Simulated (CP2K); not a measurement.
**CH3GeNSe (SMILES N#[C][GeH2][SeH]): GFN1-xTB**

Aim: the energy change on altering one bond length of CH3GeNSe at GFN1-xTB, from 2 runs. 

The calculation is run with CP2K 2026.2.

3 further runs of the same task are left out: 1 that didn't finish, 2 set aside as unsound or not needed.

**1. The structure to begin with**

The species is CH3GeNSe (7 atoms), meant as a singlet with charge 0. As SMILES, `N#[C][GeH2][SeH]`. Geometry: a GFN2-xTB relaxation, a rough one for these elements and not checked as a minimum. This is one conformer, not always the lowest.

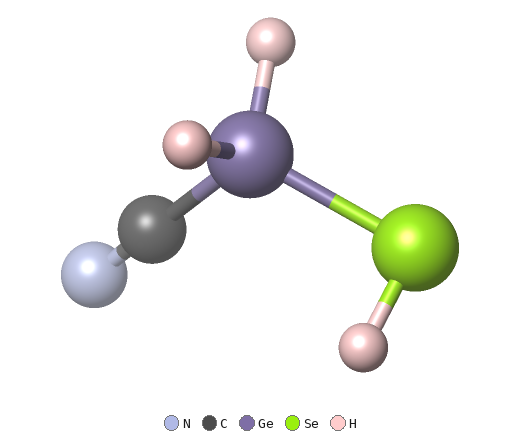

The structure, seen from a chosen angle (nitrogen light blue, carbon dark grey, germanium purple, selenium green, hydrogen pink).

**2. A single-point energy at GFN1-xTB**

Input file molecule.pdb:

```
HETATM    1 N    MOL A   1       1.667  -1.645   1.256  1.00  0.00           N
HETATM    2 C    MOL A   1       0.967  -0.816   0.894  1.00  0.00           C
HETATM    3 Ge   MOL A   1      -0.208   0.572   0.265  1.00  0.00          GE
HETATM    4 Se   MOL A   1      -1.592  -0.210  -1.418  1.00  0.00          SE
HETATM    5 H    MOL A   1       0.699   1.696  -0.174  1.00  0.00           H
HETATM    6 H    MOL A   1      -1.043   0.996   1.442  1.00  0.00           H
HETATM    7 H    MOL A   1      -0.490  -0.594  -2.266  1.00  0.00           H
END
```

Input file job.inp:

```
&GLOBAL
   PROJECT job
   RUN_TYPE ENERGY
   PRINT_LEVEL MEDIUM
&END GLOBAL

&FORCE_EVAL
   METHOD Quickstep
   &DFT
      CHARGE 0
      MULTIPLICITY 1
      &QS
         METHOD XTB
         EPS_DEFAULT 1.0E-10
         &XTB
            GFN_TYPE 1
            CHECK_ATOMIC_CHARGES F
         &END XTB
      &END QS
      &POISSON
         PERIODIC NONE
         POISSON_SOLVER ANALYTIC
      &END POISSON
      &SCF
         SCF_GUESS ATOMIC
         EPS_SCF 1.0E-07
         MAX_SCF 50
         &OT ON
            MINIMIZER CG
            PRECONDITIONER FULL_ALL
         &END OT
         &OUTER_SCF
            EPS_SCF 1.0E-07
            MAX_SCF 5
         &END OUTER_SCF
      &END SCF
      &PRINT
         &MOMENTS
            PERIODIC F
            REFERENCE COM
            MAX_MOMENT 1
         &END MOMENTS
         &MO_CUBES
            NLUMO 5
            NHOMO -1
            WRITE_CUBE F
         &END MO_CUBES
         &HIRSHFELD OFF
         &END HIRSHFELD
      &END PRINT
   &END DFT
   &SUBSYS
      ! vacuum box
      &CELL
         ABC [angstrom] 19.3 19.3 19.7
         PERIODIC NONE
      &END CELL
      &TOPOLOGY
         COORD_FILE_NAME molecule.pdb
         COORD_FILE_FORMAT PDB
         CONN_FILE_FORMAT OFF
         &CENTER_COORDINATES
         &END CENTER_COORDINATES
      &END TOPOLOGY
   &END SUBSYS
&END FORCE_EVAL
```

Started as:

```
$ OMP_NUM_THREADS=1 cp2k.psmp -i job.inp -o job.out
```

The program printed:

```text
CP2K| version string:                                       CP2K version 2026.2
[...]
 GLOBAL| Method name                                                        CP2K
[...]
 GLOBAL| Run type                                                         ENERGY
[...]
                             - Atoms:                                          7
[...]
                             - Spherical basis functions:                     32
[...]
 Number of electrons:                                                         22
[...]
     1 OT CG       0.15E+00    0.0     0.22576939       -11.7150519284 -1.17E+01
[...]
    28 OT CG       0.44E-01    0.0     0.00000006       -11.9422752753 -2.40E-13
  *** SCF run converged in    28 steps ***
[...]
 TB_DIPOLE| Moment [Debye]         -1.87375428       0.95373015      -2.18730193
 TB_DIPOLE| Derivative [a.u.]       0.00000000       0.00000000       0.00000000
[...]
 ENERGY| Total FORCE_EVAL ( QS ) energy [hartree]            -11.942275275257325
[...]
```

Run time: 0.88 s. Hardware: 1 thread of Arm Neoverse N1, shared host; peak memory 0.15 GiB.

**3. The distorted shape, same level**

Input file molecule.pdb:

```
HETATM    1 N    MOL A   1       1.576  -1.757   1.300  1.00  0.00           N
HETATM    2 C    MOL A   1       0.877  -0.928   0.938  1.00  0.00           C
HETATM    3 Ge   MOL A   1      -0.299   0.460   0.309  1.00  0.00          GE
HETATM    4 Se   MOL A   1      -1.683  -0.322  -1.374  1.00  0.00          SE
HETATM    5 H    MOL A   1       0.699   1.696  -0.174  1.00  0.00           H
HETATM    6 H    MOL A   1      -1.133   0.884   1.486  1.00  0.00           H
HETATM    7 H    MOL A   1      -0.581  -0.707  -2.222  1.00  0.00           H
END
```

Input file job.inp:

```
&FORCE_EVAL
    METHOD QS
    &DFT
        CHARGE 0
        MULTIPLICITY 1
        &QS
            METHOD XTB
            EPS_DEFAULT 1.0E-10
            &XTB
                GFN_TYPE 1
                CHECK_ATOMIC_CHARGES F
            &END XTB
        &END QS
        &POISSON
            PERIODIC NONE
            POISSON_SOLVER ANALYTIC
        &END POISSON
        &SCF
            SCF_GUESS ATOMIC
            EPS_SCF 1.0E-07
            MAX_SCF 50
            &OT ON
                MINIMIZER CG
                PRECONDITIONER FULL_ALL
            &END OT
            &OUTER_SCF
                EPS_SCF 1.0E-07
                MAX_SCF 5
            &END OUTER_SCF
        &END SCF
        &PRINT
            &MOMENTS
                PERIODIC F
                REFERENCE COM
                MAX_MOMENT 1
            &END MOMENTS
            &MO_CUBES
                NLUMO 5
                NHOMO -1
                WRITE_CUBE F
            &END MO_CUBES
            &HIRSHFELD OFF
            &END HIRSHFELD
        &END PRINT
    &END DFT
    &SUBSYS
        &CELL
            ABC [angstrom] 19.3 19.5 19.7
            PERIODIC NONE
        &END CELL
        &TOPOLOGY
            COORD_FILE_NAME molecule.pdb
            COORD_FILE_FORMAT PDB
            CONN_FILE_FORMAT OFF
            &CENTER_COORDINATES
            &END CENTER_COORDINATES
        &END TOPOLOGY
    &END SUBSYS
&END FORCE_EVAL

&GLOBAL
    PROJECT_NAME job
    RUN_TYPE ENERGY
    PRINT_LEVEL MEDIUM
&END GLOBAL
```

Started as:

```
$ OMP_NUM_THREADS=1 cp2k.psmp -i job.inp -o job.out
```

The program printed:

```text
CP2K| version string:                                       CP2K version 2026.2
[...]
 GLOBAL| Method name                                                        CP2K
[...]
 GLOBAL| Run type                                                         ENERGY
[...]
                             - Atoms:                                          7
[...]
                             - Spherical basis functions:                     32
[...]
 Number of electrons:                                                         22
[...]
     1 OT CG       0.15E+00    0.0     0.22109793       -11.7097500575 -1.17E+01
[...]
    27 OT CG       0.63E-01    0.0     0.00000005       -11.9348600189 -1.51E-13
  *** SCF run converged in    27 steps ***
[...]
 TB_DIPOLE| Moment [Debye]         -1.97774007       0.83036462      -2.11252379
 TB_DIPOLE| Derivative [a.u.]       0.00000000       0.00000000       0.00000000
[...]
 ENERGY| Total FORCE_EVAL ( QS ) energy [hartree]            -11.934860018880800
[...]
```

Run time: 0.88 s. Hardware: 1 thread of Arm Neoverse N1, shared host; peak memory 0.15 GiB.

**4. What came out**

Level: GFN1-xTB.

| quantity | value |
| --- | --- |
| first shape: total energy | -11.94228 Eh |
| first shape: dipole moment (from atomic charges alone) | 3.03 D |
| first shape: HOMO energy | -11.76 eV |
| first shape: dispersion energy | -6.69 kJ/mol |
| distorted shape: total energy | -11.93486 Eh |
| distorted shape: dipole moment (from atomic charges alone) | 3.01 D |
| distorted shape: HOMO energy | -11.75 eV |
| distorted shape: dispersion energy | -6.68 kJ/mol |
| energy change with the Ge3–H5 bond stretched from 1.510 to 1.660 Å | 0.202 eV |

With the Ge3–H5 bond stretched from 1.510 to 1.660 Å the energy rises by 0.20 eV (4.7 kcal/mol). The first shape isn't relaxed at this level, so the change isn't measured from a minimum. The dipole (first shape) comes from point charges on the atoms alone, without atomic dipoles, so it is partial. The dipole (distorted shape) comes from point charges on the atoms alone, without atomic dipoles, so it is partial.
